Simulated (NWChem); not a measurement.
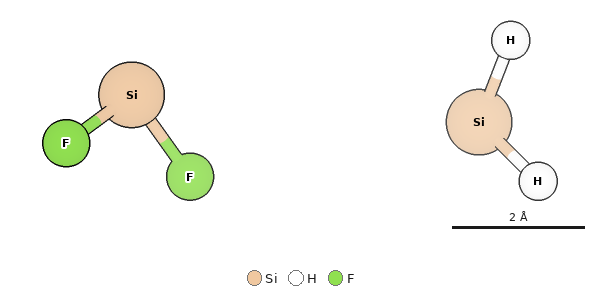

Fig. 1: The structure as given in the input (ball-and-stick view, seen at a tilt). Bond lengths as drawn: F–Si 1.60 Å and H–Si 1.53 Å.

# Si$_{2}$H$_{2}$F$_{2}$: single-point calculation

- system: Si$_{2}$H$_{2}$F$_{2}$
- method: MP2/6-31+G*, RHF (NWChem 7.3.0)

**Log**
```
Northwest Computational Chemistry Package (NWChem) 7.3.0
             --------------------------------------------------------

           Job information
           ---------------

    nwchem branch   = 7.3.0
    use scalapack   = T
    input           = struct.nw
    prefix          = struct.
    data base       = ./struct.db
    status          = startup
    nproc           =        1

           Memory information
           ------------------

    heap     =     28835840 doubles =      220.0 Mbytes
    stack    =    115343357 doubles =      880.0 Mbytes
    global   =    144179200 doubles =     1100.0 Mbytes (distinct from heap & stack)
    total    =    288358397 doubles =     2200.0 Mbytes
    verify   = yes
    hardfail = no

           Directory information
           ---------------------

  0 permanent = .
  0 scratch   = .

                                NWChem Input Module
                                -------------------

 Scaling coordinates for geometry "geometry" by  1.889725989
 (inverse scale =  0.529177249)

                             Geometry "geometry" -> ""
                             -------------------------

 Output coordinates in angstroms (scale by  1.889725989 to convert to a.u.)

  No.       Tag          Charge          X              Y              Z
 ---- ---------------- ---------- -------------- -------------- --------------
    1 Si                  14.0000    -0.49120000     0.46860000    -0.21360000
    2 H                    1.0000     0.84030000     0.57860000     0.52250000
    3 H                    1.0000    -0.34910000    -1.04720000    -0.30890000
    4 F                    9.0000    -3.87421000     1.32899000     2.85225000
    5 Si                  14.0000    -3.53430000     2.26457000     4.10683000
    6 F                    9.0000    -4.55326000     1.67991000     5.19530000

      Atomic Mass
      -----------

      Si                27.976930
      H                  1.007825
      F                 18.998400

 Effective nuclear repulsion energy (a.u.)     158.7647071958

            Nuclear Dipole moment (a.u.)
            ----------------------------
        X                 Y               Z
 ---------------- ---------------- ----------------
  -248.9015358256   122.5976364680   240.2725556330

            XYZ format geometry
            -------------------
     6
 geometry
 Si                   -0.49120000     0.46860000    -0.21360000
 H                     0.84030000     0.57860000     0.52250000
 H                    -0.34910000    -1.04720000    -0.30890000
 F                    -3.87421000     1.32899000     2.85225000
 Si                   -3.53430000     2.26457000     4.10683000
 F                    -4.55326000     1.67991000     5.19530000

 ==============================================================================
                                internuclear distances
 ------------------------------------------------------------------------------
       center one      |      center two      | atomic units |  angstroms
 ------------------------------------------------------------------------------
    2 H                |   1 Si               |     2.88258  |     1.52540
    3 H                |   1 Si               |     2.88264  |     1.52543
    5 Si               |   4 F                |     3.02641  |     1.60151
    6 F                |   5 Si               |     3.02644  |     1.60152
 ------------------------------------------------------------------------------
                         number of included internuclear distances:          4
 ==============================================================================

 ==============================================================================
                                 internuclear angles
 ------------------------------------------------------------------------------
        center 1       |       center 2       |       center 3       |  degrees
 ------------------------------------------------------------------------------
    2 H                |   1 Si               |   3 H                |    91.17
    4 F                |   5 Si               |   6 F                |   100.61
 ------------------------------------------------------------------------------
                            number of included internuclear angles:          2
 ==============================================================================

 Summary of "ao basis" -> "" (spherical)
 ------------------------------------------------------------------------------
       Tag                 Description            Shells   Functions and Types
 ---------------- ------------------------------  ------  ---------------------
 *                          6-31+G*                   on all atoms

                      Basis "ao basis" -> "ao basis" (spherical)
                      -----
  [basis functions not shown]

 Summary of "ao basis" -> "ao basis" (spherical)
 ------------------------------------------------------------------------------
       Tag                 Description            Shells   Functions and Types
 ---------------- ------------------------------  ------  ---------------------
 Si                         6-31+G*                 10       22   5s4p1d
 H                          6-31+G*                  2        2   2s
 F                          6-31+G*                  8       18   4s3p1d

                                 NWChem SCF Module
                                 -----------------

  ao basis        = "ao basis"
  functions       =    84
  atoms           =     6
  closed shells   =    24
  open shells     =     0
  charge          =   0.00
  wavefunction    = RHF
  input vectors   = atomic
  output vectors  = ./struct.movecs
  use symmetry    = F
  symmetry adapt  = F

 Forming initial guess at       0.0s

 Starting SCF solution at       0.2s

       Final RHF  results
       ------------------

         Total SCF energy =   -777.894751031718
      One-electron energy =  -1397.816424367407
      Two-electron energy =    461.156966139890
 Nuclear repulsion energy =    158.764707195800

        Time for solution =      7.3s

                   NWChem MP2 Semi-direct Energy/Gradient Module
                   ---------------------------------------------

  Basis functions       =     84
  Molecular orbitals    =     84
  Frozen core           =     12
  Frozen virtuals       =      0
  Active alpha occupied =     12
  Active beta occupied  =     12
  Active alpha virtual  =     60
  Active beta virtual   =     60
  Use MO symmetry       = F
  Use skeleton AO sym   = F

  AO/Fock/Back tols     =   1.0D-11  1.0D-11  1.0D-11

 GA uses MA = F    GA memory limited = T

 Available:
  local mem=  1.26D+08
 global mem=  1.44D+08
 local disk=  0.00D+00
   1 passes of  12:        3145728                      32754                   7821265.
   1 passes of  12: M    126153002           G      144165088           F     123007274.

 Semi-direct pass number   1 of   1  for RHF alpha+beta  at        7.5s
 Done moints_semi at        8.8s
 Done maket at        8.8s
 Done multipass loop at        8.8s

          -------------------------------------------
          SCF energy                -777.894751031718
          Correlation energy          -0.497045204335
          Singlet pairs               -0.310962356721
          Triplet pairs               -0.186082847615
          Total MP2 energy          -778.391796236053
          -------------------------------------------

          ---------------------------------------------------
                    Spin Component Scaled (SCS) MP2
          Same spin pairs                     -0.124055231743
          Same spin scaling factor             0.333333333333
          Opposite spin pairs                 -0.372989972592
          Opposite spin scaling fact.          1.200000000000
          SCS-MP2 correlation energy          -0.488939711025
          Total SCS-MP2 energy              -778.383690742742
          ---------------------------------------------------

 -----------------------
 Task  times  cpu:        8.8s     wall:        8.8s
 Total times  cpu:        8.8s     wall:        8.8s
```

This output came from the following input.

**The input**
```
start struct
memory stack 880 mb heap 220 mb global 1100 mb
charge 0

geometry units angstroms noautosym nocenter noautoz
Si    -0.491200     0.468600    -0.213600
H      0.840300     0.578600     0.522500
H     -0.349100    -1.047200    -0.308900
F     -3.874210     1.328990     2.852250
Si    -3.534300     2.264570     4.106830
F     -4.553260     1.679910     5.195300
end

basis spherical bse
* library 6-31+G*
end

scf
thresh 1e-08
maxiter 80
print low
end

mp2
freeze core 12
tight
end

task mp2 energy
```

Launched with:
```bash
nwchem struct.nw > struct.out
```

**Key numbers**

```tsv
quantity	value
outcome	converged
total energy	−778.391796 hartree
SCF energy	−777.894751 hartree
correlation energy	−0.497045 hartree
basis functions	84
hardware	1 thread of Intel Xeon (Granite Rapids), 16 GiB of memory available, shared host
wall time	9.6 s
peak memory	0.19 GiB
```
